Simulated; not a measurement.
# Amorphous Ga₂O₃: pair distribution functions

Amorphous Ga₂O₃ at 4.90 g/cm³. 80 atoms were held at 2800 K for 0.7 ps with the machine-learned potential MACE-MP-0b2 and cooled to 300 K within 2.7 ps, a quench that leaves the atoms little time to order. After that the atoms were relaxed with PBE in the fixed cell. At this density PBE finds a pressure of −1.6 GPa: the cell would rather shrink. g(r) compares the number of pairs at each distance with that of a uniform spread of atoms, here smoothed by 0.07 Å.

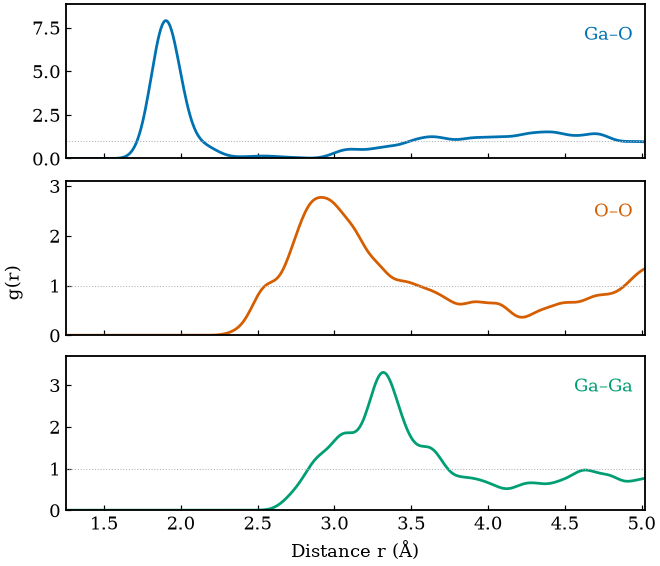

The Ga–O bonds average 1.96 Å, with a spread of 0.15 Å. Any cutoff between 2.74 and 2.98 Å counts the same neighbours: 4.62 for each Ga atom on average. Beyond 5.0 Å, half the width of the box, the cell's own copies would show.

Values given without a source come from calculations.

The run (relaxation of atoms, PBE, Ga2O3, 80 atoms, k-mesh 1×1×1, cutoff 420 eV) took 77 s on 4 threads of Arm Neoverse V1, shared host.
